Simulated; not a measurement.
```sh
dft run in.yaml --threads 2 --pin off --events-out ev --progress --plain --max-ram 4352MiB
```

```yaml
crystal:
  periodic: [false, false, false]
  atoms:
    - {symbol: O, position_ang: [-0.988127, 1.494696, -0.880905]}
    - {symbol: Si, position_ang: [-0.159716, 0.693199, 0.285207]}
    - {symbol: C, position_ang: [1.029763, -0.612976, -0.007069]}
    - {symbol: C, position_ang: [-0.129252, -1.085228, 0.491710]}
    - {symbol: H, position_ang: [-1.149060, 1.023813, -1.700737]}
    - {symbol: H, position_ang: [-0.074374, 1.656588, 1.395666]}
    - {symbol: H, position_ang: [1.954481, -1.088314, -0.316574]}
    - {symbol: H, position_ang: [-0.483718, -2.081781, 0.732702]}
basis:
  gaussian: {orbitals: def2-TZVPP}
correlation: {method: ccsd_t}
```

Work out the structure from the coordinates.

Formula C₂H₄OSi. This geometry has Cs symmetry. Coordination, clear cases only: 1 O bent.

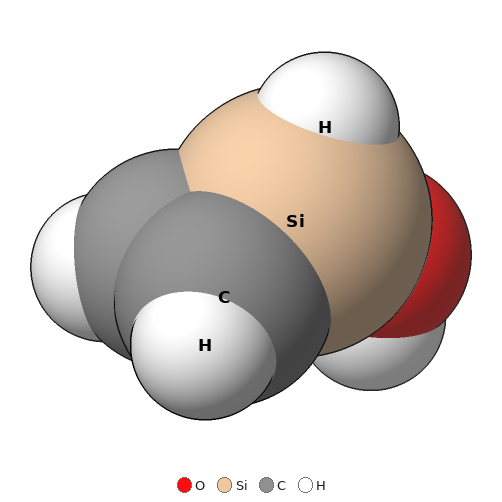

Run time: the CCSD(T)/def2-TZVPP run behind this (8 atoms in its input) took 48 s on 2 threads of Arm Neoverse V2. The host was shared with other jobs. The program was a development build.
